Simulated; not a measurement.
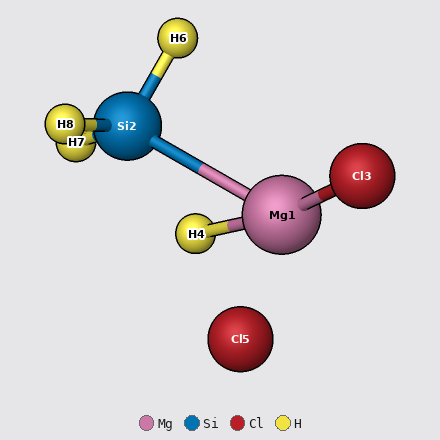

The system is the reacting system Cl₂H₄MgSi (fragments ClH₃MgSi + ClH where the first distance is long, Cl₂H₄MgSi where the second is long); the picture shows the reference structure. First axis: distance Mg1–Cl5 (bond that forms). Second axis: distance H4–Cl5 (bond that breaks). Relaxed at each point: all other coordinates. Grid: 9 × 9 points. Points are written as (first, second). Energies: eV, counted from the lowest grid point. Energies and slopes of some neighbouring points disagree (a jump in structure or state, or too coarse a mesh). The reference is spin-restricted, so regions where a bond is pulled apart into radicals lie too high. Level of theory: RKS BHLYP-D4/def2-SVP.

Its coordinates:

```xyz
8

Mg   -1.1927   -0.8016   -0.9775
Si    0.9372    0.2188    0.7845
Cl   -1.8741   -2.8193   -1.4464
H    -0.3656    0.9414   -0.3498
Cl   -1.4059    2.0132   -1.2782
H     1.9292   -0.7059    0.1825
H     1.5556    1.5325    1.0484
H     0.4164   -0.3792    2.0364
```

Range: distance Mg1–Cl5 (bond that forms) from 2.187 to 3.687 Å; distance H4–Cl5 (bond that breaks) from 1.197 to 2.997 Å.

Question: What will the energy surface look like?

Answer: The lowest grid point is at (2.187 Å, 2.997 Å). It lies at the edge of the scanned range, so the true minimum may lie outside. Some other grid points that lie below all their computed neighbours, which need not make them true minima: (2.627 Å, 1.331 Å) (1.69 eV higher). The highest grid point, (3.687 Å, 1.954 Å), lies 3.31 eV above the lowest.

```tsv
second ↓, first →	2.187	2.298	2.452	2.627	2.818	3.021	3.234	3.456	3.687
2.997	0.00	0.05	0.30	0.62	1.09	1.59	2.08	1.15	1.20
2.720	0.05	0.10	0.34	0.67	1.14	1.63	2.11	1.17	1.22
2.453	0.16	0.20	0.43	0.81	1.29	1.79	2.29	2.75	1.49
2.197	0.37	0.40	0.62	0.98	1.43	1.92	2.39	2.82	3.22
1.954	0.74	0.75	0.94	1.28	1.70	2.14	2.57	2.97	3.31
1.725	1.32	1.30	1.45	1.73	2.33	2.62	2.87	3.05	3.20
1.515	2.07	2.00	2.07	2.26	2.08	2.17	2.26	2.33	2.39
1.331	2.21	1.95	1.76	1.69	1.69	1.73	1.78	1.82	1.87
1.197	2.36	2.09	1.90	1.82	1.82	1.85	1.89	1.93	1.97
```

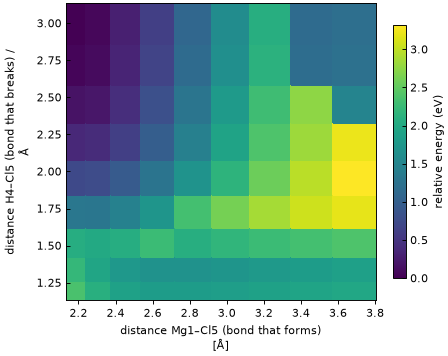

Drawn: one coloured cell a grid point.

Each point was launched as `dft run input.yaml --threads 1 --pin off --max-ram 2560MiB --backend cpu --events-out ev --progress --plain --runs-dir out`. The whole map (81 points run) took 21 min on 1 thread of Intel(R) Xeon(R) Platinum 8488C (Sapphire Rapids) (shared host).
